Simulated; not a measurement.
## Atomic calculation, with input and output: Ac (charge +0.4)

Z = 89.4 with 89 electrons in the configuration [Rn] 6d1 7s2 (6d3/2: 1). Computed at this level: Dirac Kohn-Sham, LDA (Slater exchange, Perdew-Wang correlation), spin-unpolarised, spherical densities, finite nucleus (the in-house radial solver).

Log:
```
1s1/2   1   2.0000       -3962.93722075
2s1/2   1   2.0000        -732.32446723
2p1/2   1   2.0000        -706.31016123
2p3/2   1   4.0000        -584.36804205
3s1/2   1   2.0000        -183.01565515
3p1/2   1   2.0000        -171.02987210
3p3/2   1   4.0000        -143.15800595
3d3/2   1   4.0000        -123.66544150
3d5/2   1   6.0000        -117.92143998
4s1/2   1   2.0000         -45.71577118
4p1/2   1   2.0000         -40.33952210
4p3/2   1   4.0000         -33.17263751
4d3/2   1   4.0000         -24.46567011
4d5/2   1   6.0000         -23.13751975
4f5/2   1   6.0000         -11.71074288
4f7/2   1   8.0000         -11.37451993
5s1/2   1   2.0000          -9.99514783
5p1/2   1   2.0000          -7.95226879
5p3/2   1   4.0000          -6.31964374
5d3/2   1   4.0000          -3.32496072
5d5/2   1   6.0000          -3.08734170
6s1/2   1   2.0000          -1.66220149
6p1/2   1   2.0000          -1.08361286
6p3/2   1   4.0000          -0.81649417
6d3/2   1   1.0000          -0.19325318
6d5/2   1   0.0000          -0.17562853
7s1/2   1   2.0000          -0.23240385
Etot -26058.04920948789
Ekin 31401.09769669596
Encl -66792.51521736827
Eh 9773.861282345126
Exc -440.49297116070096
err 1.378141984211325e-08
it 13
```

Orbitals:

```csv
orbital,occupation,energy (eV),⟨r⟩ (bohr),outer maximum (bohr)
1s,2,−107837.0,0.01425,0.00856
2s,2,−19927.6,0.05910,0.0507
2p1/2,2,−19219.7,0.04799,0.0364
2p3/2,4,−15901.5,0.05786,0.0450
3s,2,−4980.1,0.1537,0.143
3p1/2,2,−4654.0,0.1446,0.133
3p3/2,4,−3895.5,0.1624,0.150
3d3/2,4,−3365.1,0.1403,0.115
3d5/2,6,−3208.8,0.1456,0.120
4s,2,−1244.0,0.3354,0.319
4p1/2,2,−1097.7,0.3341,0.315
4p3/2,4,−902.673,0.3703,0.349
4d3/2,4,−665.745,0.3685,0.337
4d5/2,6,−629.604,0.3795,0.347
4f5/2,6,−318.666,0.3727,0.297
4f7/2,8,−309.516,0.3783,0.302
5s,2,−271.982,0.7080,0.669
5p1/2,2,−216.392,0.7396,0.691
5p3/2,4,−171.966,0.8200,0.763
5d3/2,4,−90.477,0.9323,0.835
5d5/2,6,−84.011,0.9616,0.860
6s,2,−45.231,1.573,1.44
6p1/2,2,−29.487,1.767,1.58
6p3/2,4,−22.218,2.000,1.77
7s,2,−6.324,4.042,3.56
6d3/2,1,−5.259,3.117,2.47
6d5/2,0,−4.779,3.270,2.58
```

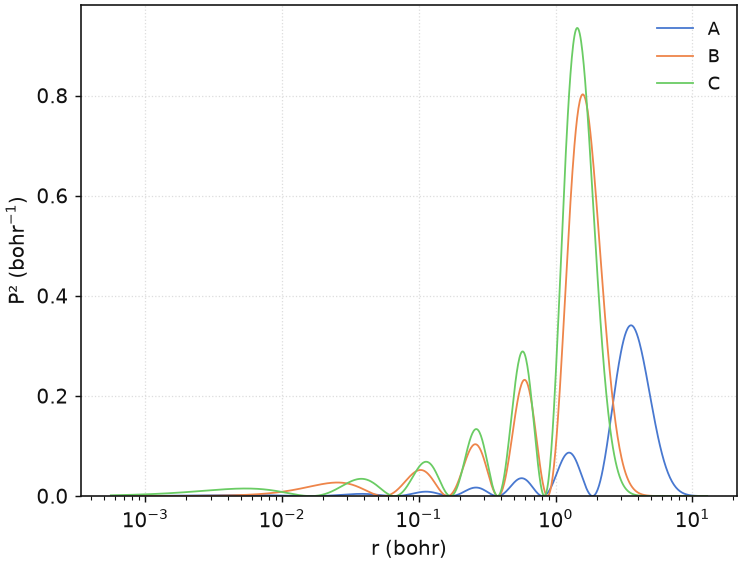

*The radial probability densities P² (large components) of 6p1/2, 6s and 7s.*

A is 7s; B is 6p1/2; C is 6s. 6s: outer maximum at 1.44 bohr, ⟨r⟩ = 1.57 bohr, 5 nodes, eigenvalue −45.2 eV; 6p1/2: outer maximum at 1.58 bohr, ⟨r⟩ = 1.77 bohr, 4 nodes, eigenvalue −29.5 eV; 7s: outer maximum at 3.56 bohr, ⟨r⟩ = 4.04 bohr, 6 nodes, eigenvalue −6.32 eV.

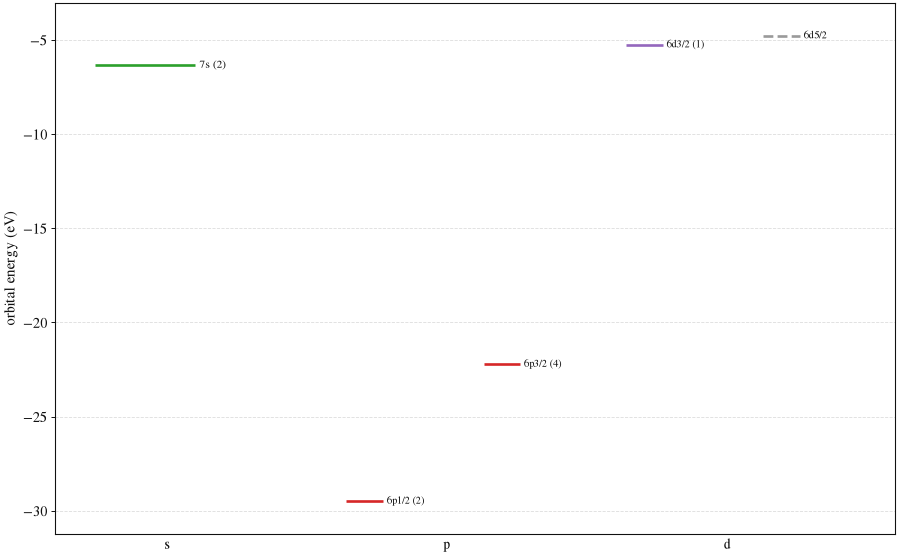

*The outer levels are drawn (occupations in brackets, the lower j at the left of each column, empty levels dashed).*

The highest occupied level is 6d3/2 at −5.26 eV. From the top down the occupied levels run 6d3/2 (−5.26 eV), 7s (−6.32 eV), 6p3/2 (−22.2 eV), 6p1/2 (−29.5 eV). The lowest empty level drawn is 6d5/2 at −4.78 eV. Spin-orbit splittings: 6d 0.480 eV, 6p 7.27 eV.

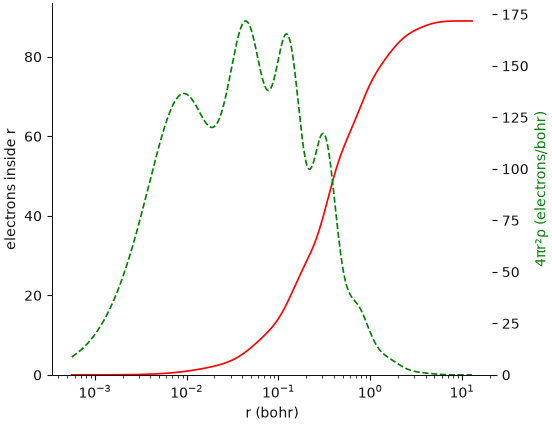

*The number of electrons inside radius r (solid) and the radial density 4πr²ρ (dashed).*

The count levels off at 89 electrons. Half of them lie within 0.348 bohr, 90 % within 1.53 bohr and 99 % within 4.37 bohr. The radial density has minima at 0.0189, 0.0773 and 0.219 bohr, where the count stands at 2.1, 10.9 and 30.2; these part the shells that the density resolves.

The input:
```
Z 89.4
configuration [Rn] 6d1 7s2
relativity Dirac
functional lda,pw
spin unpolarised
j_filling energy
nucleus finite rms 5.6697 fm
c 137.035999084
```

Energies in input and log are in hartree, lengths in bohr (the nuclear radius in fm).

Results in brief:

- outcome: converged
- total energy: −26058.0492 hartree
- kinetic energy: 31401.0977 hartree
- electron–nucleus energy: −66792.5152 hartree
- Hartree energy: 9773.8613 hartree
- exchange–correlation energy: −440.492971 hartree
- radius at density 0.001 e/bohr³: 5.34 bohr
- SCF iterations: 13
- hardware: 1 CPU thread, shared host

The run behind this took 0.18 s of wall time on one thread (processor not recorded).
